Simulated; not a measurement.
# N³⁺ in 1s1.75 2s2 2p0.25: an all-electron calculation

What are the levels of the nitrogen ion N3+, how large are its shells, and how does its energy divide?

The numbers are computed with a radial shooting solver on a logarithmic mesh, Libxc functionals (non-relativistic Kohn-Sham, r2SCAN, spin-unpolarised, spherical densities, point nucleus), except any that are marked as measured or tabulated.

## Step 1: Starting point

* element: nitrogen (Z = 7)
* charge: +3
* electrons: 4
* configuration: 1s1.75 2s2 2p0.25

In the logs a row gives level, spin channel, occupation and eigenvalue; Etot, Ekin, Encl (electron-nucleus), Eh (Hartree) and Exc are energies, all in hartree; err is the last residual, it the number of iterations.

## Step 2: Self-consistent calculation

The run's settings:

```text
Z 7
configuration 1s1.75 2s2 2p0.25
relativity non-relativistic
functional r2scan,r2scan
spin unpolarised
nucleus point
```

Output:

```text
1s      1   1.7500         -17.26561066
2s      1   2.0000          -2.59190452
2p      1   0.2500          -2.14580756
Etot -47.43702143680153
Ekin 47.34761219778446
Encl -103.17528313530974
Eh 13.117961513094833
Exc -4.727312012371083
err 3.352629532442347e-07
it 10
```

## Step 3: Radial structure

Radial moments (bohr):

| level | occupation | energy (eV) | <r> | outermost maximum (interpolated) | 90 % within | nodes |
| --- | --- | --- | --- | --- | --- | --- |
| 1s | 1.75 | -469.82 | 0.2258 | 0.147 | 0.403 | 0 |
| 2s | 2 | -70.529 | 1.087 | 0.907 | 1.68 | 1 |
| 2p | 0.25 | -58.390 | 1.015 | 0.796 | 1.65 | 0 |

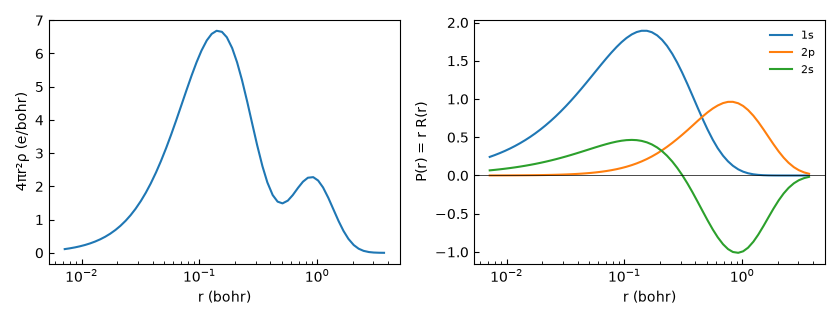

Left: shells in the radial density. Right: radial functions of the outer levels.

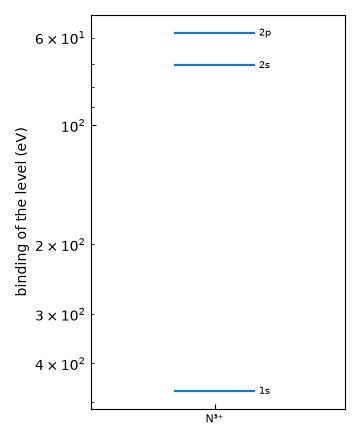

Level scheme on a logarithmic scale; filled levels blue, empty ones red.

Slater integrals of the outer shells (eV):

| integral | shells | value |
| --- | --- | --- |
| F0 | 2p, 2p | 24.420 |
| F2 | 2p, 2p | 11.545 |
| F0 | 2p, 2s | 23.350 |
| G1 | 2p, 2s | 14.139 |
| F0 | 2p, 1s | 33.675 |
| G1 | 2p, 1s | 4.555 |
| F0 | 2s, 2s | 22.636 |
| F0 | 2s, 1s | 31.646 |
| G0 | 2s, 1s | 2.659 |
| F0 | 1s, 1s | 113.47 |

X-ray form factor f at sin θ/λ (1/Å): 0.05: 3.94, 0.15: 3.52, 0.25: 2.90, 0.4: 2.06, 0.6: 1.48, 1: 1.13, 1.5: 0.77.

## Step 4: Summary of results

```
                        quantity                value
                    total energy    -47.43702 hartree
exchange-correlation share of it               9.97 %
                            −T/E               0.9981
          highest occupied level       2p, -58.390 eV
    most extended occupied level  2s, <r> = 1.09 bohr
 radius at density 0.001 e/bohr³            2.41 bohr
    maxima of the radial density                    2
```

2 principal shells are occupied and 2 maxima appear in the radial density. −T/E = 0.9981, near the virial value of 1. This is not the tabulated ground configuration, so its levels and sizes aren't those of the ground state, and no measured value stands beside it.

Timing: the run behind this took 0.05 s on one thread (processor not recorded).
